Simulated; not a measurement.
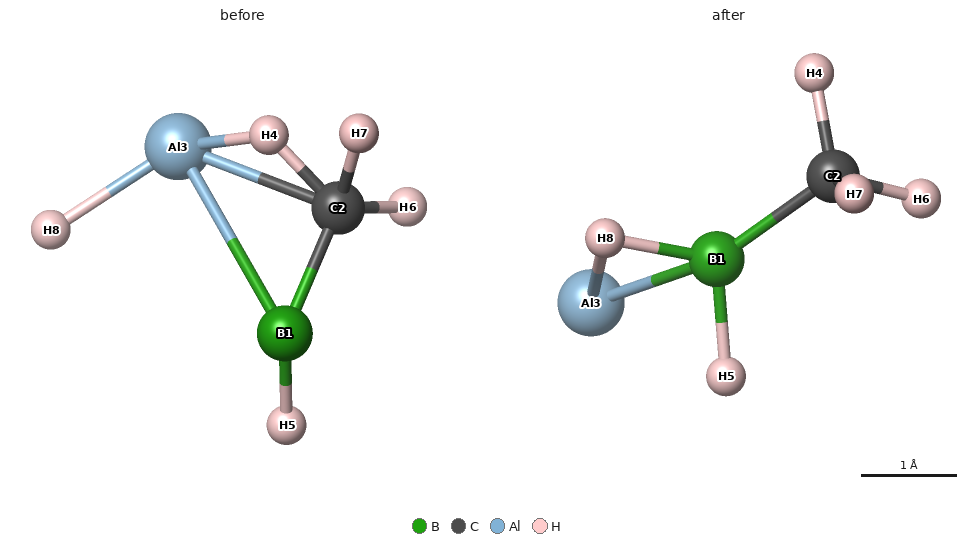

The structure of CH5AlB (multiplicity 2) before (left) and after (right) a relaxation, at one scale.

Style: ball-and-stick. Shown at a tilt.

Level of theory: UKS PBE-D4/def2-SVP.

The input:
```yaml
crystal:
  periodic: [false, false, false]
  atoms:
    - {symbol: B, position_ang: [-0.671080, 0.315373, -0.662018]}
    - {symbol: C, position_ang: [0.467305, 0.711317, 0.250319]}
    - {symbol: Al, position_ang: [0.814573, -1.130045, 0.970022]}
    - {symbol: H, position_ang: [1.205916, -0.047643, 0.295416]}
    - {symbol: H, position_ang: [-1.798658, 0.277283, -0.251517]}
    - {symbol: H, position_ang: [0.256792, 1.294577, 1.151294]}
    - {symbol: H, position_ang: [1.430544, 0.995389, -0.182853]}
    - {symbol: H, position_ang: [-0.044793, -2.398558, 0.504629]}
basis:
  gaussian: {orbitals: def2-SVP}
magnetization: {spin_polarized: true, initial_magnetization: 1}
hamiltonian: {xc: pbe, dispersion: d4}
relax: {f_tol: 0.03, max_steps: 250}
```

Command:
```bash
dft run in.yaml --threads 2 --pin off --events-out ev --progress --plain --max-ram 4352MiB
```

What changed between the two?

The energy falls by 626.2 kJ/mol in 23 accepted moves (24 points after the start). The largest force component goes from 7.5 to 0.029 eV/Å. The line search rejected the trial step at point 22 of the run, counted from 0. The atom that moves furthest after the best rigid fit is Al3 (2.08 Å). By element the largest moves are Al 2.08 Å, B 1.24 Å, H 1.22 Å, C 0.38 Å. Among the contacts that change: Al3–H4 1.334 → 3.893 Å, B1–H8 3.020 → 1.260 Å, C2–Al3 2.007 → 3.531 Å, B1–Al3 2.638 → 2.108 Å. Bonds break, among them: Al3–H4 (1.33 → 3.89 Å). Among the angles between lasting bonds that change: H4–C2–H7 65.7° → 106.6°, H4–C2–H6 118.7° → 108.0°, B1–C2–H7 119.5° → 110.7°. Among other motions, groups turn about B1–Al3 by about 55°. Cost: 2.2 min on 2 threads of AMD EPYC 7571 (shared host).
